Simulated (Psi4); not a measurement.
**Field calculation, with input and output: PN**

PN (phosphorous nitride), SMILES N#P, computed with LCCSD/2ZaPa-NR, RHF, in an applied electric field (Psi4 1.11).

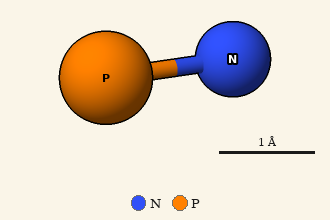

**Figure 1.** The input geometry (ball-and-stick view, seen at a tilt). Bond lengths as drawn: N–P 1.49 Å.

**The input (np.inp)**
```
memory 1.6 GB

molecule {
  N      0.000000     0.000000     0.000000
  P      0.000000     0.000000     1.490866
  symmetry c1
  no_reorient
  no_com
}

set {
  reference      rhf
  scf_type       pk
  freeze_core    true
  perturb_h      true
  perturb_with   dipole
  perturb_dipole [-0.001, -0.0, -0.0]
}

e_tot, wfn = energy('lccsd/2ZaPa-NR', return_wfn=True)
print_variables()
```

Hardware: 1 thread of INTEL XEON PLATINUM @ 2.10GHz (Emerald Rapids), 24 GiB of memory available, shared host.

Command:
```bash
psi4 -i np.inp -o np.out -n 1
```

**What the program printed**
```
Psi4 1.11 release

   => Loading Basis Set <=

    Name: 2ZAPA-NR
    Role: ORBITAL
    Keyword: BASIS

         ---------------------------------------------------------
                                   SCF
                              RHF Reference
                        1 Threads,   1525 MiB Core
         ---------------------------------------------------------

  ==> Geometry <==

    Molecular point group: c1
    Full point group: C_inf_v

    Geometry (in Angstrom), charge = 0, multiplicity = 1:

       Center              X                  Y                   Z               Mass
    ------------   -----------------  -----------------  -----------------  -----------------
         N            0.000000000000     0.000000000000     0.000000000000    14.003074004430
         P            0.000000000000     0.000000000000     1.490866000000    30.973761998420

  Running in c1 symmetry.

  Rotational constants: A = ************  B =      0.24486  C =      0.24486 [cm^-1]
  Rotational constants: A = ************  B =   7340.84445  C =   7340.84445 [MHz]
  Nuclear repulsion =   37.269350243650337

  Charge       = 0
  Multiplicity = 1
  Electrons    = 22
  Nalpha       = 11
  Nbeta        = 11

  ==> Algorithm <==

  SCF Algorithm Type is PK.
  DIIS enabled.
  MOM disabled.
  Fractional occupation disabled.
  Guess Type is SAD.
  Energy threshold   = 1.00e-08
  Density threshold  = 1.00e-08
  Integral threshold = 1.00e-12

  ==> Primary Basis <==

  Basis Set: 2ZAPA-NR
    Blend: 2ZAPA-NR
    Number of shells: 19
    Number of basis functions: 45
    Number of Cartesian functions: 48
    Spherical Harmonics?: true
    Max angular momentum: 2

  ==> Integral Setup <==

  Using in-core PK algorithm.
   Calculation information:
      Number of atoms:                   2
      Number of AO shells:              19
      Number of primitives:             59
      Number of atomic orbitals:        48
      Number of basis functions:        45

      Integral cutoff                 1.00e-12
      Number of threads:                 1

  Performing in-core PK
  Using 1072260 doubles for integral storage.
  We computed 18143 shell quartets total.
  Whereas there are 18145 unique shell quartets.

  ==> DiskJK: Disk-Based J/K Matrices <==

    J tasked:                  Yes
    K tasked:                  Yes
    wK tasked:                  No
    Memory [MiB]:             1144
    Schwarz Cutoff:          1E-12

  Perturbing V by -0.001000 mu(x).
  Minimum eigenvalue in the overlap matrix is 4.3104484340E-03.
  Reciprocal condition number of the overlap matrix is 8.7932851270E-04.
    Using symmetric orthogonalization.

  ==> Pre-Iterations <==

  SCF Guess: Superposition of Atomic Densities via on-the-fly atomic UHF (no occupation information).

   -------------------------
    Irrep   Nso     Nmo
   -------------------------
     A         45      45
   -------------------------
    Total      45      45
   -------------------------

  ==> Iterations <==

                        Total Energy        Delta E     RMS |[F,P]|

   @RHF iter SAD:  -394.31249620122372   -3.94312e+02   0.00000e+00
   @RHF iter   1:  -395.01928818052687   -7.06792e-01   1.13611e-02 ADIIS/DIIS
   @RHF iter   2:  -394.95573316416636    6.35550e-02   1.39619e-02 ADIIS/DIIS
   @RHF iter   3:  -395.15857847134663   -2.02845e-01   6.48288e-04 ADIIS/DIIS
   @RHF iter   4:  -395.15941314449253   -8.34673e-04   3.06089e-04 ADIIS/DIIS
   @RHF iter   5:  -395.15956838586078   -1.55241e-04   1.16231e-04 ADIIS/DIIS
   @RHF iter   6:  -395.15959798321694   -2.95974e-05   1.97011e-05 DIIS
   @RHF iter   7:  -395.15959954988193   -1.56666e-06   3.96386e-06 DIIS
   @RHF iter   8:  -395.15959959724751   -4.73656e-08   7.76033e-07 DIIS
   @RHF iter   9:  -395.15959959894366   -1.69615e-09   8.36002e-08 DIIS
   @RHF iter  10:  -395.15959959896367   -2.00089e-11   2.04817e-08 DIIS
   @RHF iter  11:  -395.15959959896566   -1.98952e-12   9.57762e-09 DIIS
  Energy and wave function converged.

  ==> Post-Iterations <==

    Orbital Energies [Eh]
    ---------------------

    Doubly Occupied:

       1A    -79.989625     2A    -15.617725     3A     -7.542637
       4A     -5.433183     5A     -5.432660     6A     -5.432660
       7A     -1.143824     8A     -0.666764     9A     -0.488139
      10A     -0.445240    11A     -0.445237

    Virtual:

      12A      0.028807    13A      0.028888    14A      0.067813
      15A      0.075001    16A      0.110652    17A      0.110856
      18A      0.195109    19A      0.233869    20A      0.233875
      21A      0.257850    22A      0.355183    23A      0.617618
      24A      0.617618    25A      0.671919    26A      0.671921
      27A      0.702463    28A      0.745255    29A      0.745256
      30A      0.970857    31A      1.078240    32A      1.229839
      33A      1.229839    34A      1.394316    35A      1.513472
      36A      2.226540    37A      2.226540    38A      2.457974
      39A      2.457974    40A      2.907820    41A      3.114844
      42A      3.114844    43A      3.210421    44A      3.210421
      45A      3.503447

    Final Occupation by Irrep:
              A
    DOCC [    11 ]
    NA   [    11 ]
    NB   [    11 ]

  @RHF Final Energy:  -395.15959959896566

   => Energetics <=

    Nuclear Repulsion Energy =             37.2693502436503366
    One-Electron Energy =                -619.5825127804479280
    Two-Electron Energy =                 187.1535629378319641
    Total Energy =                       -395.1595995989655989

Computation Completed

Properties will be evaluated at   0.000000,   0.000000,   0.000000 [a0]

Properties computed using the SCF density matrix

 Multipole Moments:

 ------------------------------------------------------------------------------------
     Multipole            Electronic (a.u.)      Nuclear  (a.u.)        Total (a.u.)
 ------------------------------------------------------------------------------------

 L = 1.  Multiply by 2.5417464519 to convert [e a0] to [Debye]
 Dipole X            :          0.0177735            0.0000000            0.0177735
 Dipole Y            :          0.0000000            0.0000000            0.0000000
 Dipole Z            :        -40.9739324           42.2599264            1.2859941
 Magnitude           :                                                    1.2861169

 ------------------------------------------------------------------------------------

	total time  =          0 seconds =       0.00 minutes
 MINTS: Wrapper to libmints.

   Calculation information:
      Number of threads:                 1
      Number of atoms:                   2
      Number of AO shells:              19
      Number of SO shells:              19
      Number of primitives:             59
      Number of atomic orbitals:        48
      Number of basis functions:        45

      Number of irreps:                  1
      Integral cutoff                 1.00e-12
      Number of functions per irrep: [  45 ]

 OEINTS: Overlap, kinetic, potential, dipole, and quadrupole integrals
         stored in file 35.

      Computing two-electron integrals...done
      Computed 121597 non-zero two-electron integrals.
        Stored in file 33.

        ==> Transform all two-electron integrals <==

	Presorting SO-basis two-electron integrals.
	Sorting File: SO Ints (nn|nn) nbuckets = 1
	Constructing frozen core operators
	Starting first half-transformation.
	Sorting half-transformed integrals.
	First half integral transformation complete.
	Starting second half-transformation.
	Two-electron integral transformation complete.

	total time  =          0 seconds =       0.00 minutes

        **********************************************************
        *                                                        *
        *                   CCSD Integral Sort                   *
        *                                                        *
        **********************************************************

        CC integral sort will use                     16.21 mb

        Number of (ab|cd) temporary files:                2
        Number of (ab|ci) temporary files:                3
        Starting temporary file number:                 270

        Initial sort........done.

        Sort (IJ|KL)........done.
        Sort (IJ|KA) 1/2....done.
        Sort (IJ|KA) 2/2....done.
        Sort (IA|JB)........done.
        Sort (IJ|AB)........done.
        Sort (IA|BC) 1/3....done.
        Sort (IA|BC) 2/3....done.
        Sort (IA|BC) 3/3....done.
        Sort (AB|CD) 1/2....done.
        Sort (AB|CD) 2/2....done.

	total time  =          0 seconds =       0.00 minutes

        *******************************************************
        *                                                     *
        *                       CEPA(0)                       *
        *        Coupled Electron Pair Approximation          *
        *                  (Linearized CCSD)                  *
        *                                                     *
        *                                                     *
        *******************************************************

  ==> Input parameters <==

        Freeze core orbitals?                 yes
        Use frozen natural orbitals?           no
        r_convergence:                  1.000e-07
        e_convergence:                  1.000e-06
        Number of DIIS vectors:                 8
        Number of frozen core orbitals:         6
        Number of active occupied orbitals:     5
        Number of active virtual orbitals:     34
        Number of frozen virtual orbitals:      0

  ==> Memory <==

        available memory =                           1525.88 mb
        minimum memory requirements for QCISD =         0.68 mb
        (T) algorithm:                                  0.48 mb (low-memory)
        memory requirements for QCISD(T) =              0.48 mb

  ==> Define tiling <==

        v(ab,cd) diagrams will be evaluated in   1 blocks.
        v(ab,ci) diagrams will be evaluated in   1 blocks over ov2.
        v(ab,ci) diagrams will be evaluated in   1 blocks over ov.

  Allocate cpu memory (     3.39 mb).....done.
  Initialize cpu memory..................done.

  Begin CEPA(0) iterations

   Iter  DIIS          Energy       d(Energy)          |d(T)|     time
      0   0 1   -0.2952828398   -0.2952828398    0.3326437727        0
      1   1 1   -0.2860374846    0.0092453552    0.0905233598        0
      2   2 1   -0.3093456793   -0.0233081947    0.0501006268        1
      3   3 1   -0.3135197234   -0.0041740441    0.0264289901        0
      4   4 1   -0.3162586829   -0.0027389595    0.0117570324        0
      5   5 1   -0.3167513548   -0.0004926719    0.0068357377        0
      6   6 1   -0.3169605513   -0.0002091965    0.0026247730        0
      7   7 1   -0.3169944687   -0.0000339173    0.0010494544        0
      8   8 1   -0.3169989520   -0.0000044833    0.0004389446        0
      9   8 2   -0.3169997178   -0.0000007658    0.0001493483        0
     10   8 3   -0.3169997921   -0.0000000743    0.0000586960        0
     11   8 4   -0.3169998027   -0.0000000106    0.0000324259        0
     12   8 5   -0.3169998063   -0.0000000036    0.0000175618        0
     13   8 6   -0.3169998076   -0.0000000013    0.0000116153        0
     14   8 7   -0.3169998083   -0.0000000007    0.0000078958        0
     15   8 8   -0.3169998087   -0.0000000004    0.0000057045        0
     16   8 1   -0.3169998089   -0.0000000002    0.0000037170        0
     17   8 2   -0.3169998090   -0.0000000001    0.0000022020        0
     18   8 3   -0.3169998090   -0.0000000000    0.0000011518        0
     19   8 4   -0.3169998090   -0.0000000000    0.0000005245        0
     20   8 5   -0.3169998090   -0.0000000000    0.0000002226        0
     21   8 6   -0.3169998090   -0.0000000000    0.0000001093        0
     22   8 7   -0.3169998090   -0.0000000000    0.0000000581        0

  CEPA(0) iterations converged!

  CEPA(0) variational energy:      -0.316999809038
  CEPA(0) transition energy:       -0.316999804656

        OS SCS-MP2 correlation energy:          -0.259901236006
        SS SCS-MP2 correlation energy:          -0.026232825496
        SCS-MP2 correlation energy:             -0.286134061502
      * SCS-MP2 total energy:                 -395.445733660468

        OS MP2 correlation energy:              -0.216584363339
        SS MP2 correlation energy:              -0.078698476487
        MP2 correlation energy:                 -0.295282839825
      * MP2 total energy:                     -395.454882438791

        OS CEPA(0) correlation energy:          -0.258256243141
        SS CEPA(0) correlation energy:          -0.058743561514
        CEPA(0) correlation energy:             -0.316999809038
      * CEPA(0) total energy:                 -395.476599408003

  Total time for CEPA(0) iterations:       0.11 s (user)
                                        0.11 s (system)
                                           1 s (total)

  Time per iteration:                   0.00 s (user)
                                        0.00 s (system)
                                        0.05 s (total)

	total time  =          1 seconds =       0.02 minutes

  Variable Map:
  ----------------------------------------------------------------------------
  "CEPA(0) CORRELATION ENERGY"               =>      -0.316999809038
  "CEPA(0) DOUBLES ENERGY"                   =>      -0.316999804656
  "CEPA(0) OPPOSITE-SPIN CORRELATION ENERGY" =>      -0.258256243141
  "CEPA(0) SAME-SPIN CORRELATION ENERGY"     =>      -0.058743561514
  "CEPA(0) SINGLES ENERGY"                   =>       0.000000000000
  "CEPA(0) TOTAL ENERGY"                     =>    -395.476599408003
  "CURRENT CORRELATION ENERGY"               =>      -0.316999809038
  "CURRENT ENERGY"                           =>    -395.476599408003
  "CURRENT REFERENCE ENERGY"                 =>    -395.159599598966
  "DD SOLVATION ENERGY"                      =>       0.000000000000
  "HF KINETIC ENERGY"                        =>     395.126767836420
  "HF POTENTIAL ENERGY"                      =>    -790.286367435386
  "HF TOTAL ENERGY"                          =>    -395.159599598966
  "HF VIRIAL RATIO"                          =>       2.000083091719
  "LCCSD CORRELATION ENERGY"                 =>      -0.316999809038
  "LCCSD DOUBLES ENERGY"                     =>      -0.316999804656
  "LCCSD OPPOSITE-SPIN CORRELATION ENERGY"   =>      -0.258256243141
  "LCCSD SAME-SPIN CORRELATION ENERGY"       =>      -0.058743561514
  "LCCSD SINGLES ENERGY"                     =>       0.000000000000
  "LCCSD TOTAL ENERGY"                       =>    -395.476599408003
  "MP2 CORRELATION ENERGY"                   =>      -0.295282839825
  "MP2 DOUBLES ENERGY"                       =>      -0.295282839825
  "MP2 OPPOSITE-SPIN CORRELATION ENERGY"     =>      -0.216584363339
  "MP2 SAME-SPIN CORRELATION ENERGY"         =>      -0.078698476487
  "MP2 SINGLES ENERGY"                       =>       0.000000000000
  "MP2 TOTAL ENERGY"                         =>    -395.454882438791
  "NUCLEAR REPULSION ENERGY"                 =>      37.269350243650
  "ONE-ELECTRON ENERGY"                      =>    -619.582512780448
  "PCM POLARIZATION ENERGY"                  =>       0.000000000000
  "PE ENERGY"                                =>       0.000000000000
  "SCF ITERATION ENERGY"                     =>    -395.159599598966
  "SCF ITERATIONS"                           =>      11.000000000000
  "SCF TOTAL ENERGY"                         =>    -395.159599598966
  "TWO-ELECTRON ENERGY"                      =>     187.153562937832

  Array Variable Map:
  ----------------------------------------------------------------------------
  "CURRENT DIPOLE"                           =>       0.017773456703 ... 1.285994074588 1 by 3
  "SCF DIPOLE"                               =>       0.017773456703 ... 1.285994074588 1 by 3
  "SCF TOTAL ENERGIES"                       =>    -394.312496201224 ... -395.159599598966 1 by 12

    Psi4 run time: 0:00:01.49
```

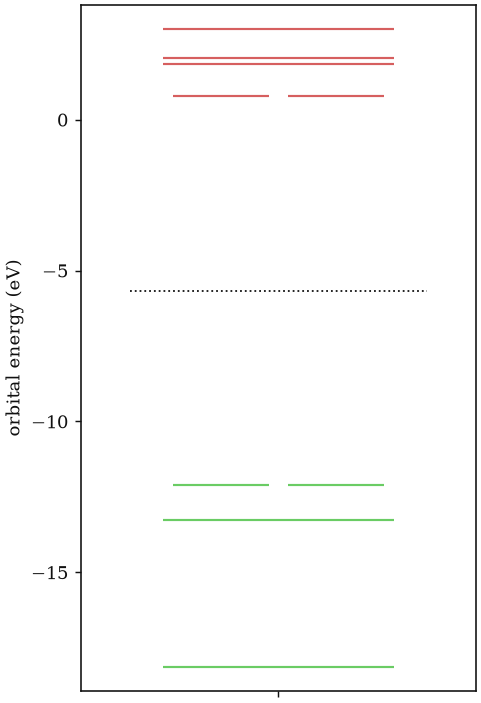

**Figure 2.** Orbital energies near the frontier (SCF reference); the dotted line parts filled from empty levels, and levels within 0.02 eV of each other stand side by side. Highest filled −12.12 eV, lowest empty 0.78 eV, 12.90 eV apart.

**Key numbers**

```csv
quantity,value
outcome,converged
total energy,−395.476599 hartree
SCF energy,−395.159600 hartree
MP2 energy,−395.454882 hartree
correlation energy,−0.317000 hartree
basis functions,45
HOMO of the SCF reference,−12.12 eV
LUMO of the SCF reference,0.78 eV
wall time,2.5 s
peak memory,0.22 GiB
```
